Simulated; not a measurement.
ClF2HOZr (SMILES [OH][Zr]([F])([F])[Cl])

The calculation's input:

```
crystal:
  periodic: [false, false, false]
  atoms:
    - {symbol: O, position_ang: [-0.916188, 0.247961, 1.075910]}
    - {symbol: Zr, position_ang: [0.299063, -0.174870, -0.309883]}
    - {symbol: F, position_ang: [1.948493, -0.722576, 0.449587]}
    - {symbol: F, position_ang: [-0.400750, -1.604343, -1.341513]}
    - {symbol: Cl, position_ang: [0.642179, 1.704155, -1.684986]}
    - {symbol: H, position_ang: [-1.530799, 0.485772, 1.764786]}
basis:
  gaussian: {orbitals: def2-TZVPP}
hamiltonian: {xc: pbe0, dispersion: d4}
output: {orbitals: {seedname: orbitals}}
```

Run with:

```sh
dft run in.yaml --threads 4 --pin off --events-out ev --progress --plain --max-ram 10444MiB
```

Geometry: PBE0-D4/def2-TZVP; core potentials replace the inner electrons of Zr.

Level of theory: RKS PBE0-D4/def2-TZVPP.

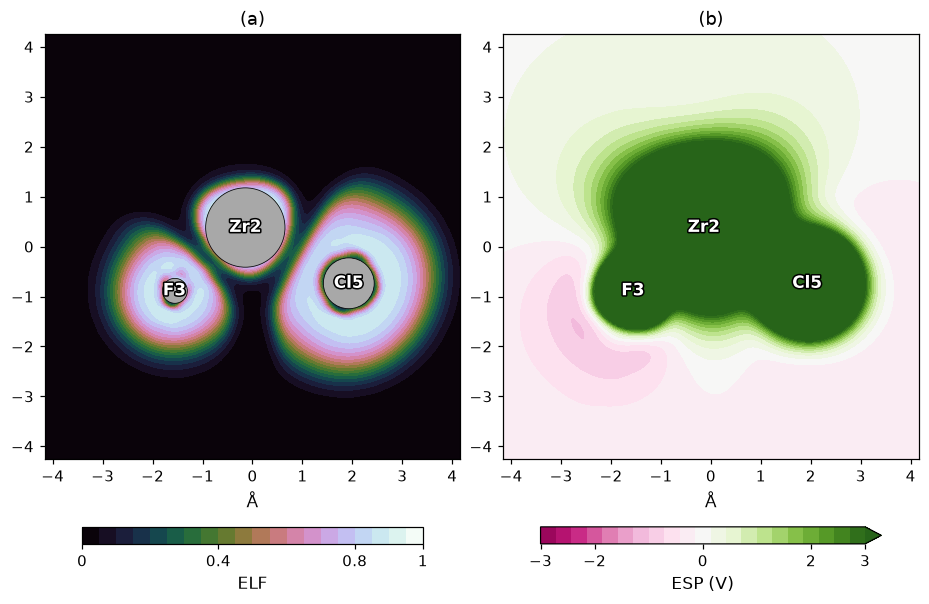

Figure 1. (a) ELF; (b) molecular electrostatic potential on the plane of atoms F3, Zr2 and Cl5. Grey discs cover the atomic cores in the ELF map.

**What do the fields say about this system?**

- The section cuts through Zr, F and Cl sites.
- Zr–F (1.90 Å): the ELF peaks at about 0.85 in the valence shell of F, 0.5 Å from its nucleus, and drops to about 0.25 between the two atoms.
- Zr–Cl (2.35 Å): the ELF peaks at about 0.85 in the valence shell of Cl, 0.8 Å from its nucleus, and is about 0.35 at the midpoint.
- In this plane, outside the dense part of the molecule, the potential is most negative (−1.0 V) near F3.

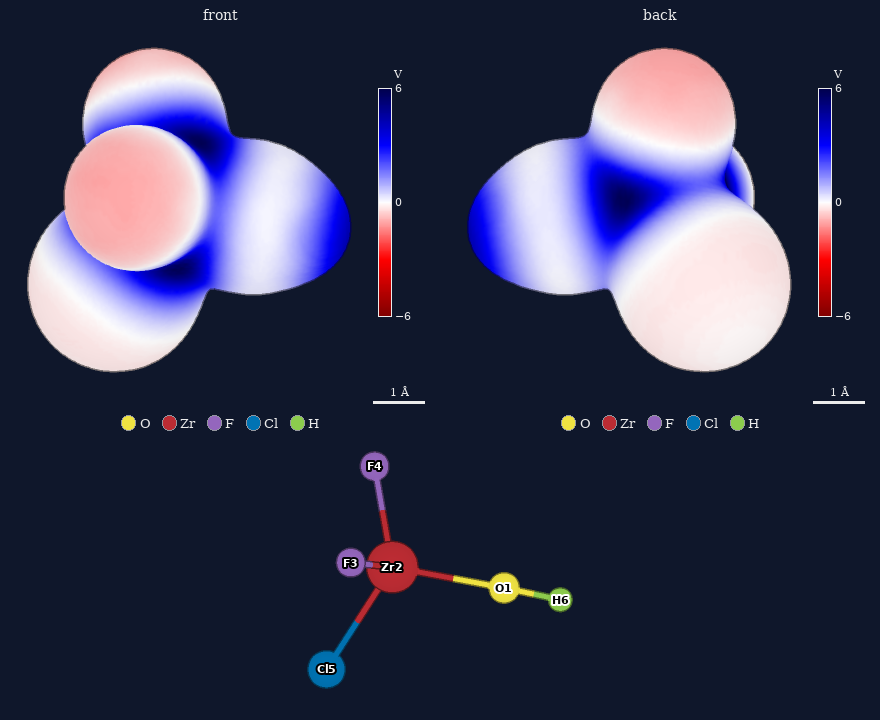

Figure 2. The molecular electrostatic potential painted on the density surface at 0.004 e/bohr³, seen from the front and from behind; the colour scale runs from red (negative) to blue (positive). The bare structure is drawn below in the same view.

**Describe the electrostatic potential map.**

The most negative region (about −1.0 V) lies over F3 and F4, the most positive (about +5.8 V) over Zr2.

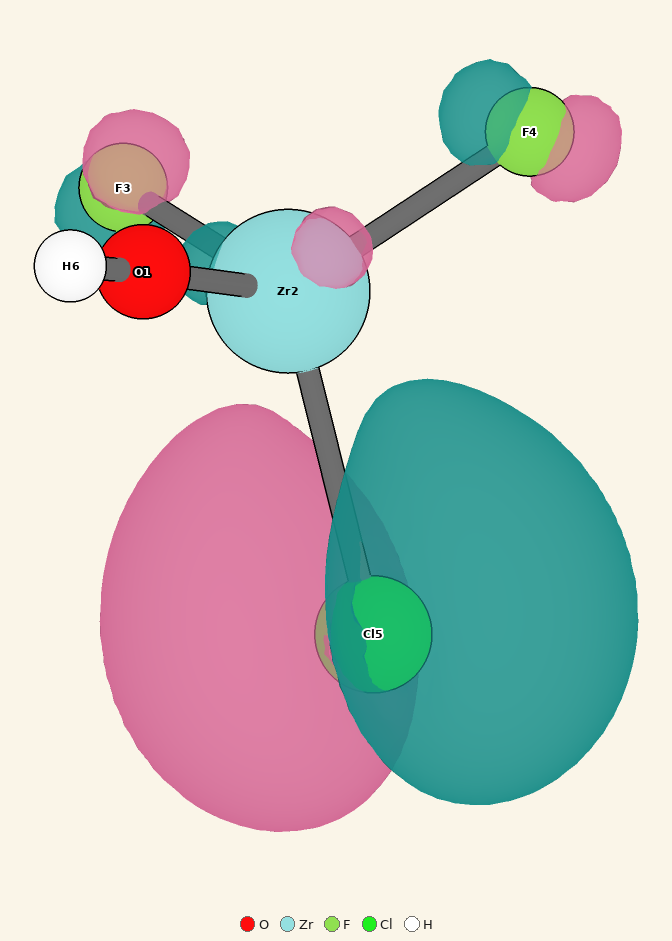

Figure 3. The HOMO−1 at ±0.1 Å⁻³ᐟ² (teal and pink are the two phases), seen at an oblique angle.

**Where does this orbital lie, and at what energy?**

Its weight (Hirshfeld) is mainly on Cl5 (about 85 %); largely a lone pair of Cl5. Its energy is −9.55 eV.

Cost: the PBE0-D4/def2-TZVPP single point behind this (6 atoms in its input) needed 2.2 s on 4 threads of Arm Neoverse V1. The host was shared, and the program was a development build.
